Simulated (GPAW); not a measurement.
# O K ELNES/XANES of O on a C site in C monolayer from DFT, part 3 of 3

What would an atomic-resolution core-loss or X-ray measurement see at and around this defect? System: O on a C site in C monolayer.

GPAW 26.7.0; X-ray absorption from dipole matrix elements to empty bands, plane-wave PAW PBE.

So far. Step 7 (Spectrum with XCH, C atom 18): Main maxima below 19 eV (height): 0.3 eV (3.89), 3.4 eV (1.18) and 9.2 eV (1.45). A K edge sees empty p states; at this planar three-fold site the curve for the electric vector normal to the plane peaks at 0.3 eV, where it is mainly π* that absorbs: that direction carries over 70 % of the weight there. Step 7 (Spectrum with XCH, C atom 18): The total-energy difference is 292.43 eV.

### Step 8. Spectrum with XCH, C atom 14

The holes are 7.4 Å apart. The excited electron is kept in the cell, where it fills the lowest empty states and screens the hole. After the field has converged, empty bands are computed with the density fixed and the dipole matrix elements are summed.

The absorber has 1 C at 1.42 Å and 2 C at 1.43 Å (trigonal planar; 3.8 Å from the defect atom).

Contents of xas.py:

```python
import numpy as np
from ase import Atoms
from ase.parallel import parprint, paropen
from gpaw import GPAW, PW, FermiDirac, Mixer, MixerDif, setup_paths
from gpaw.test import gen
setup_paths.insert(0, '.')
gen('C', name='fch1s', xcname='PBE', corehole=(1, 0, 1), write_xml=True)
from gpaw.mpi import world
world.barrier()

atoms = Atoms('OC17',
    cell=[[7.38, 0, 0],
     [-3.69, 6.39126748, 0],
     [0, 0, 10.4]],
    scaled_positions=[[0.9997038, 0.0007203, 0.5027456],
     [0.0008288, 0.3342983, 0.498743],
     [0.3322248, 0.9995749, 0.500173],
     [0.0007651, 0.6681641, 0.5002048],
     [0.3321576, 0.3342893, 0.49931],
     [0.666102, 0.9995699, 0.4996267],
     [0.3330113, 0.6673571, 0.4996069],
     [0.6663333, 0.3340491, 0.4994614],
     [0.666046, 0.6681493, 0.5002116],
     [0.2321686, 0.1168971, 0.4998373],
     [0.2225279, 0.4463493, 0.4988486],
     [0.5556797, 0.112647, 0.4998064],
     [0.2225192, 0.7778355, 0.5003626],
     [0.5556017, 0.4447163, 0.4994792],
     [0.8834875, 0.1168368, 0.4988491],
     [0.5540187, 0.7778499, 0.5000115],
     [0.8877367, 0.4446883, 0.4990289],
     [0.8834404, 0.7682506, 0.5010551]],
    pbc=True)
atoms.calc = calc = GPAW(legacy_gpaw=True, mode=PW(450), xc='PBE', setups={13: 'fch1s'},
    kpts={'size': (4, 4, 1), 'gamma': True}, occupations=FermiDirac(0.1),
    charge=-1, mixer=Mixer(0.05, 8, 50), maxiter=150,
    convergence={'density': 0.0001}, txt='scf.txt')
energy = atoms.get_potential_energy() + calc.get_reference_energy()
ef = calc.get_fermi_level()
out = dict(energy=energy, fermi=ef, forces=atoms.get_forces().tolist())
parprint(f'all-electron energy {energy:.4f} eV, Fermi level {ef:.4f} eV')
ev = np.array([[calc.get_eigenvalues(k, s) for k in range(len(calc.get_ibz_k_points()))] for s in range(calc.get_number_of_spins())])
out['homo'], out['lumo'], out['counts'] = ev[ev < ef].max(), ev[ev > ef].min(), sorted(set((ev < ef).sum((0, 2)).tolist()))
out['filled'] = (ev[:, 0] < ef).sum(1).tolist()

from ase.units import Ha
from gpaw.xas import dipole_matrix_elements
nb = int(calc.get_number_of_electrons() / 2) + 139
top, nb = nb, nb + 8 + nb // 12
nscf = calc.fixed_density(kpts={'size': (5, 5, 1), 'gamma': True}, nbands=nb,
    convergence={'bands': top, 'eigenstates': 1e-5}, maxiter=60, txt='nscf.txt')
cell = atoms.cell.array
ops = [cell.T @ U.T @ np.linalg.inv(cell.T) for U in nscf.wfs.kd.symmetry.op_scc]
E = np.arange(-6, 28, 0.1)
fwhm = np.interp(E, [4, 25], [0.9, 3.5])
Y, X, zero, highest = 0, 0, 1e9, 1e9
for spin in range(nscf.get_number_of_spins()):
    wfs = nscf.wfs
    A = dipole_matrix_elements(wfs.setups[13])
    eps = np.zeros((wfs.kd.nibzkpts, nb))
    d = np.zeros((3, A.shape[1], wfs.kd.nibzkpts, nb), complex)
    for kpt in wfs.kpt_u:
        if kpt.s == spin and 13 in kpt.P_ani:
            eps[kpt.k] = kpt.eps_n * Ha
            d[:, :, kpt.k] = (kpt.weight * wfs.nspins / 2) ** 0.5 * np.inner(A, kpt.P_ani[13])
    world.sum(eps)
    world.sum(d)
    T = np.einsum('amkn,bmkn->abkn', d, d.conj()).real
    T = sum(np.einsum('ai,ijkn,bj->abkn', R, T, R) for R in ops) / len(ops)
    empty = eps > ef
    zero, highest = min(zero, eps[empty].min()), min(highest, eps[:, top - 1].min())
    lines = [(eps, T, empty)] if spin == 0 else lines + [(eps, T, empty)]
for eps, T, empty in lines:
    f = np.einsum('aakn->akn', T).reshape(3, -1)
    x = eps.ravel() - zero
    w = np.interp(x, E, fwhm) / 2.35482
    g = np.exp(-0.5 * ((E[:, None] - x) / w) ** 2) / (w * (2 * np.pi) ** 0.5)
    Y = Y + (f * empty.ravel()) @ g.T
    X = X + (f * ~empty.ravel()) @ g.T
out.update(E=E.round(2).tolist(), xas=Y.tolist(), xes=X.tolist(), zero=zero, valid=highest - zero, nk=len(eps), nb=nb)
for i in range(0, len(E), 10):
    parprint(f'{E[i]:7.2f}', *(f'{v:10.3e}' for v in Y[:, i]))
import json
with paropen('out.json', 'w') as f:
    json.dump(out, f)
```

Launch:

```console
$ OMP_NUM_THREADS=1 mpirun -n 4 gpaw python xas.py
```

Numbers of over 12 decimals in the logs are rounded to 6 here.

The program printed:

```text
Input parameters:
  charge: -1
  convergence: {density: 0.0001}
  kpts: {gamma: True,
         size: (4, 4, 1)}
  maxiter: 150
  mixer: {backend: pulay,
          beta: 0.05,
          method: separate,
          nmaxold: 8,
          weight: 50}
  mode: {ecut: 450.000000,
         name: pw}
  occupations: {fixmagmom: False,
                name: fermi-dirac,
                width: 0.1}
  setups: {13: fch1s}
  xc: PBE

[...]
*p    :     0.215906
*d    :     0.000000
--------------------------------

Diagonalizing with gridspacing h=0.050

state   all-electron     PAW
-------------------------------
2s:      -1.099219    -1.100079
2p:      -0.784094    -0.785584
*d:                   -0.070724
*f:                   -0.014625
-------------------------------
all-electron energy -19376.9783 eV, Fermi level 0.2827 eV
[...]
26.00  2.347e-05  2.285e-05  3.496e-05
  27.00  8.788e-06  9.056e-06  1.271e-05
[key lines of the parts left out:]
Converged after 21 iterations.
Dipole moment: (7.053303, -4.311793, 0.003756) |e|*Ang
Free energy:   -170.868550
Fermi level: 0.28267
```

Elapsed: 4.3 min, on 4 MPI ranks of Arm Neoverse V2, shared host; peak memory 0.64 GiB; 17 min of CPU time.

The C K spectrum, C atom 14, excited-electron core hole (neutral cell) (energy from the lowest empty level; intensity scaled to a mean of 1 over the first 19 eV):

```
E (eV)  isotropic  ε ∥ x  ε ∥ y  ε ∥ z
  -2.0       0.00   0.00   0.00   0.00
  -0.5       0.26   0.00   0.00   0.79
   1.0       0.56   0.15   0.15   1.36
   2.5       0.36   0.05   0.08   0.94
   4.0       0.66   0.58   0.63   0.77
   5.5       1.21   0.93   1.44   1.26
   7.0       1.85   2.28   2.46   0.81
   8.5       1.39   2.03   1.29   0.85
  10.0       1.24   1.76   1.45   0.49
  11.5       0.99   1.31   1.33   0.34
  13.0       0.72   0.93   0.92   0.30
  14.5       0.86   1.14   1.12   0.32
  16.0       1.10   1.43   1.38   0.50
  17.5       1.03   1.20   1.30   0.59
  19.0       0.97   1.07   1.36   0.48
```

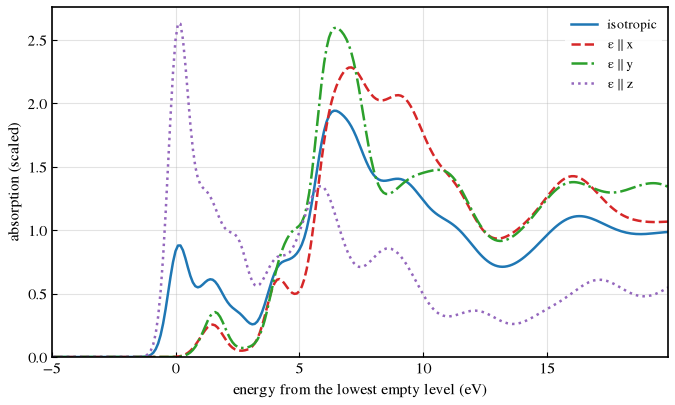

The C K edge, C atom 14, excited-electron core hole (neutral cell): main maxima at 0.2, 6.4 and 16.3 eV.

Main maxima below 19 eV (height): 0.2 eV (0.88), 1.4 eV (0.61), 6.4 eV (1.94) and 16.3 eV (1.11). A K edge sees empty p states; at this planar three-fold site the curve for the electric vector normal to the plane peaks at 0.1 eV, where it is mainly π* that absorbs: that direction carries over 70 % of the weight there.

The total-energy difference is 291.08 eV. With the free-atom term of -6.71 eV for this edge, the photon energy is 284.37 eV.

### Step 9. Site by site

```
atom                                                                             surroundings  onset shift (eV)  energy of the highest intensity below 16 eV
  18  2 C at 1.39 Å and 1 O at 1.49 Å (distorted trigonal planar; 1.5 Å from the defect atom)             +0.00                                          0.3
  14            1 C at 1.42 Å and 2 C at 1.43 Å (trigonal planar; 3.8 Å from the defect atom)             -1.34                                          6.4
```

On one energy scale, from the first site's zero:

```
E (eV)  atom 18  atom 14
  -2.0     0.00     0.14
  -1.0     0.03     0.81
   0.0     2.95     0.61
   1.0     1.26     0.38
   2.0     0.31     0.29
   3.0     0.96     0.75
   4.0     0.85     1.05
   5.0     0.44     1.94
   6.0     0.68     1.72
   7.0     1.05     1.39
   8.0     1.18     1.38
   9.0     1.44     1.16
  10.0     1.24     1.02
  11.0     1.12     0.80
  12.0     1.03     0.71
  13.0     0.92     0.83
  14.0     0.91     1.02
  15.0     0.81     1.11
  16.0     0.80     1.04
  17.0     0.84     0.98
  18.0     0.76     0.98
```

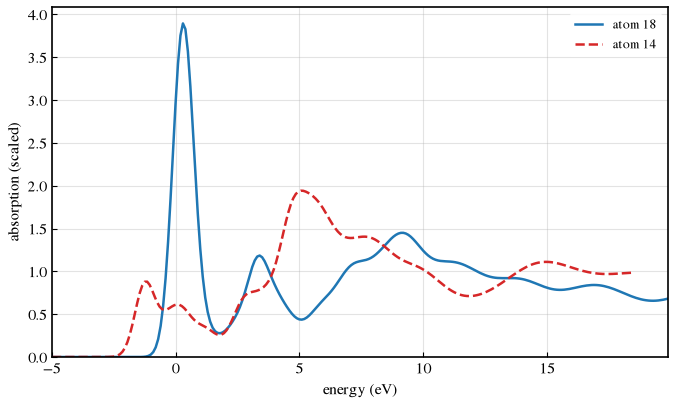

The sites' spectra.

### Step 10. Summary of results

* absorber and edge: O K, atom 1 of the ground-state input (counted from 1)
* surroundings: 3 C at 1.49 Å (trigonal planar; the defect atom itself)
* highest intensity below 16 eV: 2.2 eV above the zero, height 8.75
* photon energy of the zero, with the added terms: 535.8 eV (raw 544.7 eV; uncertain by a few eV)

The O K edge of atom 1, with 3 C at 1.49 Å (trigonal planar; the defect atom itself), has its highest intensity of the first 16 eV at 2.2 eV above the zero, near 538 eV in photon energy (uncertain by a few eV), 8.7 times the mean level of the first 19 eV (Gaussian full width 0.9 eV up to 4 eV, rising linearly to 3.5 eV at 25 eV). The C K spectra of the 2 sites differ in shape by up to 66 % r.m.s. after the best shift, and their zeros spread over 1.34 eV. At the O K edge of atom 1 polarisation matters most near 2.2 eV, where the curves differ by 12.7 on this scale. The cell shows no gap over 0.35 eV; the host's own band filling, the defect's levels or the functional may be the cause. Some eV above the zero the states pass the vacuum level, and features normal to the sheet may then be states of the box. In so small a cell the defects form an ordered array, and no site is far from one.

[Banner, clock and machine lines of the logs are left out without a mark of their own.]

[Logs are printed without paths, hosts, clocks, repeated set-up lines and the standing remarks that a program may print on its own settings, such as how far it seeks lower states.]

[Hosts, paths, dates, database ids (printed as entryN), source tags and the programs' standing remarks are cut or masked in the printed files.]

[Lists of maxima count a maximum above −3 eV only where it reaches 4 % of the highest in the window and stands out from its surroundings by 2 % of it (1.5 % where it reaches 55 %); shoulders and weaker maxima are passed over, and of the rest the first, up to two pre-edge ones and the few strongest are named.]
